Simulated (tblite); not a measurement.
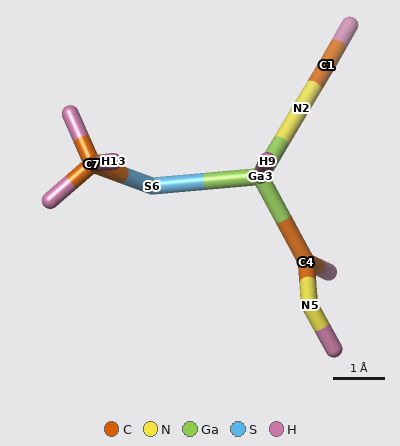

The structure as given in the input (stick view, seen at a tilt; atoms are numbered from 1 in the order of the input). Sticks mark near contacts.

**Geometry relaxation of C3H7GaN2S (part 1 of 3)**

The run: geometry relaxation of C3H7GaN2S. Method and program: GFN2-xTB geometry optimisation, gas phase (tblite 0.8.0).

It belongs to a series of runs on one base structure; here: H on Ga replaced by SCH3.

What the program printed:
```
step      E/eV     max force
  0    -548.68888    2.902
  1    -548.75266    7.240
  2    -548.94459    2.582
  3    -549.00761    2.170
  4    -549.07500    0.908
  5    -549.15092    0.857
  6    -549.19703    0.840
  7    -549.23096    0.425
  8    -549.23978    0.305
  9    -549.24615    0.204
 10    -549.25078    0.208
 11    -549.25601    0.254
 12    -549.26261    0.281
 13    -549.26966    0.241
 14    -549.27585    0.243
 15    -549.28139    0.278
 16    -549.28726    0.299
 17    -549.29401    0.254
 18    -549.30171    0.282
 19    -549.31020    0.272
 20    -549.31829    0.240
 21    -549.32466    0.225
 22    -549.32897    0.187
 23    -549.33273    0.209
 24    -549.33810    0.265
 25    -549.34523    0.298
 26    -549.35224    0.245
 27    -549.35750    0.382
 28    -549.36356    0.320
 29    -549.37060    0.292
 30    -549.38007    0.153
 31    -549.38196    0.122
 32    -549.38372    0.110
 33    -549.38470    0.097
 34    -549.38595    0.077
 35    -549.38684    0.086
 36    -549.38765    0.101
 37    -549.38864    0.104
 38    -549.39015    0.099
 39    -549.39204    0.148
 40    -549.39391    0.165
 41    -549.39574    0.193
 42    -549.39797    0.136
 43    -549.40101    0.136
 44    -549.40398    0.132
 45    -549.40620    0.212
 46    -549.40761    0.174
 47    -549.40902    0.121
 48    -549.41134    0.127
 49    -549.41505    0.149
 50    -549.41912    0.197
 51    -549.42358    0.209
 52    -549.42689    0.274
 53    -549.42765    0.319
 54    -549.43097    0.096
 55    -549.43165    0.095
 56    -549.43243    0.080
 57    -549.43304    0.054
 58    -549.43382    0.064
 59    -549.43452    0.064
 60    -549.43527    0.071
 61    -549.43607    0.082
 62    -549.43700    0.088
 63    -549.43799    0.099
 64    -549.43885    0.112
 65    -549.43934    0.071
 66    -549.43965    0.042
 67    -549.43982    0.048
 68    -549.43998    0.045
 69    -549.44016    0.046
 70    -549.44036    0.036
 71    -549.44060    0.045
 72    -549.44088    0.056
 73    -549.44121    0.077
 74    -549.44157    0.084
 75    -549.44188    0.069
 76    -549.44211    0.034
 77    -549.44229    0.030
 78    -549.44245    0.032
 79    -549.44257    0.039
 80    -549.44269    0.035
 81    -549.44286    0.032
 82    -549.44306    0.034
 83    -549.44325    0.040
 84    -549.44340    0.045
 85    -549.44354    0.040
 86    -549.44373    0.035
 87    -549.44396    0.039
 88    -549.44415    0.030
 89    -549.44424    0.033
 90    -549.44431    0.033
 91    -549.44442    0.052
 92    -549.44464    0.079
 93    -549.44500    0.095
 94    -549.44544    0.083
 95    -549.44583    0.061
 96    -549.44614    0.075
 97    -549.44652    0.105
 98    -549.44700    0.120
 99    -549.44742    0.086
100    -549.44765    0.033
101    -549.44777    0.028
102    -549.44792    0.041
103    -549.44815    0.075
104    -549.44843    0.046
105    -549.44874    0.098
106    -549.44905    0.059
107    -549.44962    0.063
108    -549.45029    0.176
109    -549.45126    0.112
110    -549.45218    0.078
111    -549.45282    0.129
112    -549.45350    0.091
113    -549.45455    0.100
114    -549.45721    0.131
115    -549.45855    0.226
116    -549.45984    0.101
117    -549.46097    0.121
118    -549.46134    0.062
119    -549.46166    0.090
120    -549.46199    0.097
121    -549.46245    0.063
122    -549.46286    0.065
123    -549.46313    0.070
124    -549.46331    0.080
125    -549.46341    0.031
126    -549.46350    0.064
127    -549.46362    0.057
128    -549.46374    0.049
129    -549.46394    0.035
130    -549.46432    0.048
131    -549.46490    0.094
132    -549.46563    0.166
133    -549.46645    0.147
134    -549.46719    0.065
135    -549.46753    0.049
136    -549.46774    0.036
137    -549.46773    0.137
138    -549.46789    0.018
139    -549.46793    0.018
140    -549.46801    0.018
141    -549.46808    0.026
142    -549.46821    0.036
143    -549.46838    0.036
144    -549.46860    0.048
145    -549.46882    0.070
146    -549.46904    0.086
147    -549.46924    0.072
148    -549.46941    0.064
149    -549.46951    0.019
150    -549.46956    0.018
151    -549.46958    0.015
152    -549.46960    0.009
```

Trajectory as extended XYZ (Å, eV, eV/Å), 34 of the 153 frames kept, from step=0 to step=152:
```
14
Properties=species:S:1:pos:R:3:forces:R:3 step=0 energy=-548.68888
C     0.7161    3.2633    0.0211   -0.2300  -1.8350   0.0890
N     0.5988    2.1023    0.1135    0.2730   2.8890  -0.0200
Ga    0.4180    0.2418    0.2990   -0.9790  -1.8160   1.2070
C     2.0432   -0.6223   -0.3766    1.0400  -1.6440   0.9010
N     2.3990   -1.7255    0.2061   -0.2970   1.7140  -1.0500
S    -1.3252   -0.4200   -0.9970    0.6050   0.4040  -0.7760
C    -2.6982   -1.0668   -0.0628   -1.5850  -0.1880   1.0920
H     0.8006    4.3222   -0.0622   -0.0110  -0.2390  -0.0250
H     0.2415   -0.1456    1.8486   -0.0900   0.5100  -0.4210
H     2.6206   -0.1980   -1.1850    0.5800  -0.0120  -0.6450
H     3.2608   -2.1555   -0.1791   -0.4350   0.0960   0.1670
H    -3.5230   -0.3074   -0.0616    0.6800  -0.5360   0.0800
H    -2.4548   -1.3295    0.9986   -0.0040   0.2060  -0.9000
H    -3.0981   -1.9596   -0.5848    0.4540   0.4490   0.3000
14
Properties=species:S:1:pos:R:3:forces:R:3 step=5 energy=-549.15092
C     0.7122    3.2717    0.0167    0.0250   0.5930  -0.0340
N     0.5968    2.1430    0.1356   -0.1300  -0.4810   0.2270
Ga    0.3568    0.0839    0.3631    0.0920  -0.5120  -0.3150
C     2.0896   -0.6118   -0.3780   -0.0490   0.7340  -0.4390
N     2.3978   -1.6904    0.1911    0.3230  -0.4480   0.1890
S    -1.3231   -0.4013   -1.0357   -0.1840   0.0410  -0.1050
C    -2.7337   -1.0650   -0.0448    0.0950   0.1100  -0.0590
H     0.8037    4.3264   -0.0694    0.0220  -0.0890  -0.0720
H     0.2231   -0.1017    1.8496   -0.2000   0.1330   0.5240
H     2.6680   -0.2095   -1.2310    0.1770  -0.1030  -0.0770
H     3.2421   -2.1633   -0.1721   -0.2250   0.0020   0.1100
H    -3.5140   -0.3118   -0.0491   -0.0410   0.0110   0.0730
H    -2.4444   -1.3217    0.9721    0.1050   0.0650  -0.0280
H    -3.0756   -1.9490   -0.5702   -0.0100  -0.0560   0.0050
14
Properties=species:S:1:pos:R:3:forces:R:3 step=9 energy=-549.24615
C     0.7053    3.2814    0.0199   -0.0450  -0.1750   0.0950
N     0.5820    2.1556    0.1759   -0.0580   0.0520   0.0860
Ga    0.3444   -0.0681    0.3661    0.1070   0.1350   0.0450
C     2.1250   -0.5719   -0.4096    0.0600  -0.1540  -0.0440
N     2.4004   -1.6620    0.1878   -0.1230   0.1490  -0.0250
S    -1.3513   -0.3866   -1.0693    0.0040   0.0300  -0.0050
C    -2.7315   -1.0538   -0.0524   -0.0060  -0.0280  -0.0050
H     0.8099    4.3311   -0.0875    0.0150  -0.0400  -0.0820
H     0.1836   -0.0590    1.9095   -0.0880  -0.0250  -0.0800
H     2.7228   -0.2267   -1.2692    0.1060   0.0270  -0.0460
H     3.2191   -2.1746   -0.1604    0.0290  -0.0190   0.0360
H    -3.5210   -0.3089   -0.0318   -0.0170  -0.0320   0.0190
H    -2.4194   -1.3061    0.9601    0.1020   0.0830  -0.0080
H    -3.0697   -1.9508   -0.5612   -0.0860  -0.0020   0.0160
14
Properties=species:S:1:pos:R:3:forces:R:3 step=14 energy=-549.27585
C     0.6882    3.2567    0.0528    0.0020   0.0240  -0.0770
N     0.5438    2.1382    0.2408   -0.0490  -0.0360   0.1550
Ga    0.3761   -0.0404    0.3618   -0.1250  -0.0210  -0.1920
C     2.1464   -0.5709   -0.4574   -0.0370   0.2390   0.0180
N     2.3827   -1.6430    0.1791    0.0600  -0.0800  -0.0570
S    -1.3546   -0.3697   -1.0740    0.0250  -0.0080   0.0230
C    -2.7294   -1.0544   -0.0553    0.0340   0.0850   0.0300
H     0.8165    4.2953   -0.1285   -0.0100  -0.0910  -0.0050
H     0.1345   -0.0627    1.8943    0.0300  -0.0430  -0.1000
H     2.7846   -0.2281   -1.2952   -0.0150  -0.0880   0.0610
H     3.2069   -2.1796   -0.1256   -0.0550  -0.0030   0.0710
H    -3.5286   -0.3204   -0.0180    0.0330   0.0610   0.0120
H    -2.3690   -1.2691    0.9498   -0.0470  -0.0730  -0.0140
H    -3.0988   -1.9523   -0.5468    0.1560   0.0330   0.0740
14
Properties=species:S:1:pos:R:3:forces:R:3 step=18 energy=-549.30171
C     0.6717    3.2243    0.0624   -0.0400  -0.2140   0.0510
N     0.4994    2.1255    0.3375    0.0070   0.1740  -0.0050
Ga    0.3650   -0.0294    0.3190    0.1730  -0.0460   0.0090
C     2.1664   -0.5360   -0.4785    0.0310  -0.2520   0.0420
N     2.3613   -1.6209    0.1586   -0.1680   0.1620   0.1580
S    -1.3545   -0.3575   -1.0825   -0.1310  -0.0030  -0.2380
C    -2.7164   -1.0325   -0.0486    0.0260  -0.0380   0.0640
H     0.8203    4.2473   -0.1668    0.0040   0.0030  -0.0490
H     0.1045   -0.0799    1.8425    0.0600  -0.1040  -0.0610
H     2.8365   -0.2454   -1.3067   -0.0090   0.1320   0.0340
H     3.1866   -2.1845   -0.0851   -0.0850   0.0890  -0.0920
H    -3.5251   -0.3086   -0.0023    0.0830   0.0430   0.0100
H    -2.3399   -1.2586    0.9451   -0.0210   0.0280   0.1380
H    -3.0764   -1.9444   -0.5167    0.0680   0.0250  -0.0600
14
Properties=species:S:1:pos:R:3:forces:R:3 step=23 energy=-549.33273
C     0.6475    3.1810    0.0801    0.0090   0.1220   0.0040
N     0.4451    2.1185    0.4519    0.0020  -0.0720  -0.0640
Ga    0.3733   -0.0297    0.2614   -0.0790  -0.0480  -0.0950
C     2.1823   -0.5165   -0.5030   -0.0870   0.1790  -0.0180
N     2.3139   -1.5835    0.1746    0.0260  -0.0130  -0.0750
S    -1.3780   -0.3424   -1.1385    0.0710   0.0170   0.0960
C    -2.6866   -1.0128   -0.0282    0.0280  -0.0060  -0.0270
H     0.8238    4.1795   -0.2261   -0.0050   0.0000  -0.0440
H     0.0919   -0.1416    1.7621    0.0440  -0.1860   0.0840
H     2.8938   -0.2374   -1.3032   -0.0380  -0.0280   0.0970
H     3.1296   -2.1678   -0.0505   -0.0480  -0.0320   0.0720
H    -3.4943   -0.2864    0.0205    0.0550  -0.0450   0.0110
H    -2.3077   -1.2320    0.9719    0.0740   0.0980  -0.0700
H    -3.0352   -1.9293   -0.4953   -0.0530   0.0140   0.0290
14
Properties=species:S:1:pos:R:3:forces:R:3 step=28 energy=-549.36356
C     0.6259    3.1658    0.0994    0.0120   0.0000  -0.1460
N     0.4079    2.1172    0.4997   -0.0210  -0.0990   0.0240
Ga    0.3473   -0.0579    0.2129    0.0760   0.0290   0.3100
C     2.1688   -0.4606   -0.5130    0.1020  -0.1000   0.0500
N     2.2465   -1.5349    0.1680   -0.1730  -0.0380   0.0220
S    -1.3796   -0.3230   -1.1728   -0.0750  -0.0280  -0.1220
C    -2.6422   -0.9986   -0.0219   -0.0400   0.1160  -0.0370
H     0.8230    4.1254   -0.3005   -0.0030   0.0740   0.0350
H     0.1203   -0.3137    1.7129    0.0040  -0.0750  -0.0510
H     2.9300   -0.2155   -1.2619    0.1270   0.1160  -0.1190
H     3.0497   -2.1538    0.0011   -0.0100   0.0720  -0.0120
H    -3.4432   -0.2753    0.0443   -0.1700   0.1320  -0.0260
H    -2.2346   -1.1616    0.9755    0.1060  -0.1360  -0.0390
H    -3.0205   -1.9139   -0.4657    0.0640  -0.0630   0.1110
14
Properties=species:S:1:pos:R:3:forces:R:3 step=32 energy=-549.38372
C     0.6156    3.1520    0.0869    0.0010  -0.0760  -0.0800
N     0.3918    2.1136    0.5129   -0.0040  -0.0170  -0.0020
Ga    0.3466   -0.0657    0.2245    0.0060   0.0060  -0.0330
C     2.1750   -0.4363   -0.5165   -0.0230   0.0330  -0.0470
N     2.1983   -1.5191    0.1565    0.0270   0.0340   0.0050
S    -1.3829   -0.3173   -1.1964    0.0320   0.0080   0.0360
C    -2.6332   -0.9747   -0.0226   -0.0110  -0.0040   0.0140
H     0.8197    4.1056   -0.3258   -0.0150   0.0360   0.0280
H     0.1311   -0.4134    1.6977   -0.0300  -0.0090   0.0360
H     2.9620   -0.1932   -1.2480    0.0470   0.0190   0.0770
H     3.0060   -2.1389    0.0281   -0.0170  -0.0540  -0.0470
H    -3.4437   -0.2548    0.0513    0.0190  -0.0220   0.0140
H    -2.1820   -1.1464    0.9571   -0.0340   0.0200   0.0040
H    -3.0048   -1.9118   -0.4278    0.0020   0.0260  -0.0050
14
Properties=species:S:1:pos:R:3:forces:R:3 step=37 energy=-549.38864
C     0.6170    3.1395    0.0568   -0.0070   0.0350   0.0420
N     0.3952    2.1055    0.4950    0.0060  -0.0130  -0.0540
Ga    0.3498   -0.0723    0.2331   -0.0070  -0.0120   0.0420
C     2.1754   -0.4269   -0.5174    0.0750  -0.0080   0.0710
N     2.1960   -1.5145    0.1503   -0.0450  -0.0370  -0.0650
S    -1.3767   -0.3163   -1.1893   -0.0020   0.0000   0.0300
C    -2.6342   -0.9716   -0.0209    0.0220  -0.0030   0.0040
H     0.8118    4.1146   -0.3137   -0.0200  -0.0750  -0.0190
H     0.1270   -0.4283    1.7113   -0.0080   0.0280  -0.0540
H     2.9796   -0.1781   -1.2258    0.0300   0.0320   0.0010
H     2.9939   -2.1472    0.0127   -0.0190   0.0320  -0.0130
H    -3.4450   -0.2537    0.0535    0.0010   0.0130  -0.0050
H    -2.1868   -1.1434    0.9589   -0.0130   0.0090   0.0420
H    -3.0037   -1.9080   -0.4268   -0.0130  -0.0040  -0.0210
14
Properties=species:S:1:pos:R:3:forces:R:3 step=41 energy=-549.39574
C     0.6066    3.1076    0.0321   -0.0090   0.1600   0.0620
N     0.3828    2.0813    0.4837   -0.0170  -0.1910   0.0230
Ga    0.3641   -0.0851    0.2354    0.0040  -0.0220  -0.0270
C     2.2075   -0.3904   -0.5040   -0.0630  -0.0040  -0.0410
N     2.1625   -1.5104    0.1088    0.0090   0.0040   0.0420
S    -1.3704   -0.3072   -1.1782    0.0170  -0.0080   0.0080
C    -2.6249   -0.9628   -0.0073   -0.0260   0.0340  -0.0020
H     0.7926    4.0849   -0.3273    0.0110   0.0200  -0.0950
H     0.1044   -0.4600    1.6978    0.0270   0.0370   0.0090
H     3.0422   -0.1423   -1.1792    0.0290   0.0370   0.0970
H     2.9529   -2.1542   -0.0047    0.0020  -0.0460  -0.0760
H    -3.4359   -0.2446    0.0628   -0.0130   0.0310  -0.0220
H    -2.1874   -1.1226    0.9810    0.0000  -0.0520  -0.0460
H    -2.9976   -1.8948   -0.4231    0.0290  -0.0010   0.0670
14
Properties=species:S:1:pos:R:3:forces:R:3 step=46 energy=-549.40761
C     0.5879    3.0862    0.0204   -0.0200  -0.0840  -0.0270
N     0.3840    2.0360    0.4303    0.0220   0.1650   0.0490
Ga    0.3832   -0.1233    0.2442   -0.0700   0.0320   0.0360
C     2.2343   -0.3502   -0.4785    0.0280  -0.1040   0.0470
N     2.1276   -1.5133    0.0517    0.0380   0.0400  -0.1120
S    -1.3558   -0.3034   -1.1573   -0.0120  -0.0360  -0.0440
C    -2.6240   -0.9447    0.0084    0.0190  -0.0150  -0.0290
H     0.7637    4.0597   -0.3635   -0.0220  -0.0650   0.0210
H     0.0937   -0.4762    1.7061    0.0580   0.0440   0.0130
H     3.1240   -0.0743   -1.0678   -0.0120  -0.0160   0.0710
H     2.9003   -2.1782   -0.0739   -0.0090   0.0160  -0.0250
H    -3.4314   -0.2210    0.0621    0.0030  -0.0070   0.0030
H    -2.2014   -1.1173    1.0001    0.0330   0.0430  -0.0110
H    -2.9868   -1.8804   -0.4045   -0.0560  -0.0130   0.0090
```

Cost: the GFN2-xTB geometry optimisation behind this (14 atoms in its input) took 1.8 s (wall time) on one thread of Arm Neoverse N1, with a peak memory of 0.18 GiB. The host was shared with other jobs, which can slow a run.
